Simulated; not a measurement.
# 1T-MnSe2 bilayer, AA: dipole of the cell against applied field, fitted and tested on a withheld row

System: 1T-MnSe2 bilayer, AA, 4 Se and 2 Mn in the cell. Cell as run: a = 3.299, b = 3.299, c = 26.650 Å, angles 90.0, 90.0, 120.0°, 6 atoms. From the study “1T-MnSe2 bilayer (AA) in a perpendicular field”.

Method: plane-wave DFT, LDA, built-in PAW; response to a field along the normal, atoms held. The program's warnings: stability check not made and xc potential rough in thin density. There is no gap over 0.03 eV, with or without the field. Spin-orbit coupling is left out.

Results; the value marked ? is withheld:

```csv
applied field (V/Å),dipole of the cell (e·Å)
-0.25,-0.1431
-0.03,-0.0172
0,0.0000
0.03,0.0172
0.15,?
0.25,0.1431
```

Q: What dipole of the cell should the row at applied field = 0.15 V/Å hold? Fit a suitable law to the other rows.

**Law.** In a weak field the induced dipole is proportional to the field, so the points should lie on a straight line whose intercept is the permanent dipole. In symbols, p = c0 + c1 F, with dipole of the cell in e·Å.

**Fit.** Least squares on 5 rows: the means are 0 for F and 0 for the value; the sums about the means are Sxx = 0.1268 and Sxy = 0.072582. So c1 = Sxy/Sxx = 0.572413 and c0 = 0 − c1 × 0 = 0.

```csv
applied field (V/Å),computed,fit,computed − fit
-0.25,-0.1431,-0.14310,0.00000
-0.03,-0.0172,-0.01717,-0.00003
0,0.0000,0.00000,0.00000
0.03,0.0172,0.01717,0.00003
0.25,0.1431,0.14310,0.00000
```

The slope, 0.572 e Å²/V, is the response of the cell; times 14.40 eV Å it is a polarisability volume α of 8.24 Å³. Over the cell's area of 9.427 Å², 4πα/A = 11 Å, which in a slab model is d (1 − 1/ε).

**Prediction.** At applied field = 0.15 V/Å the law predicts 0.08586 e·Å. The computed value is 0.0859 e·Å, within one unit of its last digit of the prediction. The row lies between fitted rows, so this is an interpolation. The miss is of the size of the rounding of the printed values.

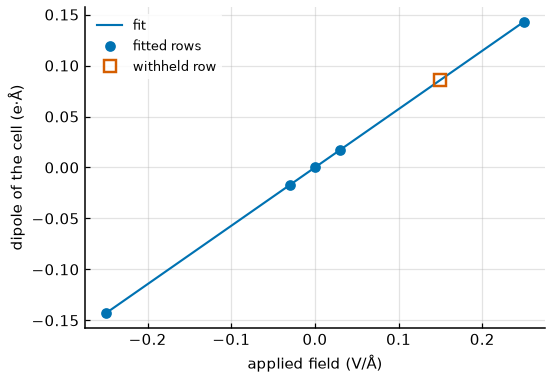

The rows, the fitted law and the withheld row.

Measured cost of this study's runs, whether or not they are used above (LDA, spin-polarised, MnSe2, 6 atoms, k-mesh 18×18×1, cutoff 420 eV), all on 4 threads of Intel Xeon Platinum 8488C (Sapphire Rapids), shared host:

| run | runs | wall time |
| --- | --- | --- |
| SCF, bands and DOS | 2 | 69 to 72 s each |
| SCF and bands | 4 | 51 to 57 s each |

[Logs are printed without paths, hosts, clocks, repeated set-up lines and the standing remarks that a program may print on its own settings, such as how far it seeks lower states.]

[Hosts, paths, dates, database ids (printed as entryN), source tags and the programs' standing remarks are cut or masked in the printed files.]

[Maps of the electrostatic potential energy from the program leave out the sawtooth potential of an applied field or a dipole correction, so their vacuum need not be flat; planar profiles and work functions include it.]
